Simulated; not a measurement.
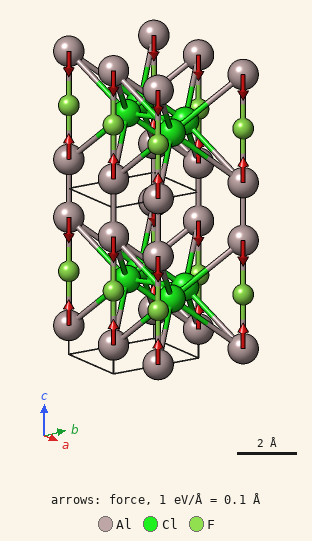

Starting geometry of crystalline Al2Cl2F (a generated structure, set up in P6/mmm) (coarse preliminary run) with the computed forces as red arrows. A ball-and-stick model of the cell of the calculation, repeated 2 × 1 × 2 with one cell outlined, seen slightly off an axis.

Method: DFT PBE, scalar-relativistic, plane waves, PAW.

Input file:
```yaml
crystal:
  lattice:
    - [4.48238226, 0.0, 0.0]
    - [-2.24119113, 3.8818569, 0.0]
    - [0.0, 0.0, 5.71790162]
  atoms:
    - { symbol: Al, position: [0.0, 0.0, 0.17411448] }
    - { symbol: Al, position: [0.0, 0.0, 0.82588552] }
    - { symbol: Cl, position: [0.33333333, 0.66666667, 0.5] }
    - { symbol: Cl, position: [0.66666667, 0.33333333, 0.5] }
    - { symbol: F, position: [0.0, 0.0, 0.5] }
basis:
  ecutwfc: 420
kpoints:
  mp_grid: { grid: [6, 6, 4] }
hamiltonian:
  xc: pbe
scf:
  occupations: { method: gaussian, width: 0.1 }
  lower_state_search: "off"
output:
  forces: true
  stress: true
  eigenvalues: true
relax:
  adjacent_minimum: "off"
  f_tol: 0.04
  max_steps: 70
  cell: { stress_tol: 0.4 }
```

Run as
```bash
dft run input.yaml --threads 1 --pin off --max-ram 2560MiB --backend cpu --events-out ev --progress --plain --runs-dir out
```

What follows when this structure is relaxed?

It isn't relaxed: the largest force vector, on Al atoms, is 9.14 eV/Å. The atoms end up moving mostly along the starting forces (cosine between the two patterns 1.00). The energy falls by 4.339 eV per cell of the calculation in 12 accepted moves (15 points after the start). Largest force component: 9.1 eV/Å at the start, 0.025 eV/Å at the end. Pressure: 15.18 GPa at the start and 0.13 GPa at the end. The SCF was repeated 3 times at an unchanged geometry on a basis and grid sized afresh for the cell, which shifted the energy by 0.332 eV per cell of the calculation at most. The largest moves relative to the cell, 0.53 Å, are those of Al1 and Al2. Al1 goes along +c. Cl and F stay in place. Cell: a = b 4.482 → 5.386 Å (+20.2 %), c 5.718 → 7.038 Å (+23.1 %). Volume +77.7 %. Some distances before and after: Al1–Al2 1.991 → 3.519 Å, Cl3–Cl4 2.588 → 3.110 Å, Al1–Cl3 3.189 → 3.573 Å, Al1–F5 1.863 → 1.760 Å. Near contacts open: Al1–Al2 (1.99 → 3.52 Å). The space group stays P6/mmm (No. 191). The run took 79 s on 1 thread of Intel(R) Xeon(R) Processor @ 2.70GHz, on a shared host, peak memory 0.44 GiB.

Limits of the set-up: an odd number of electrons was run without spin polarisation, which fails if the electron would localise.
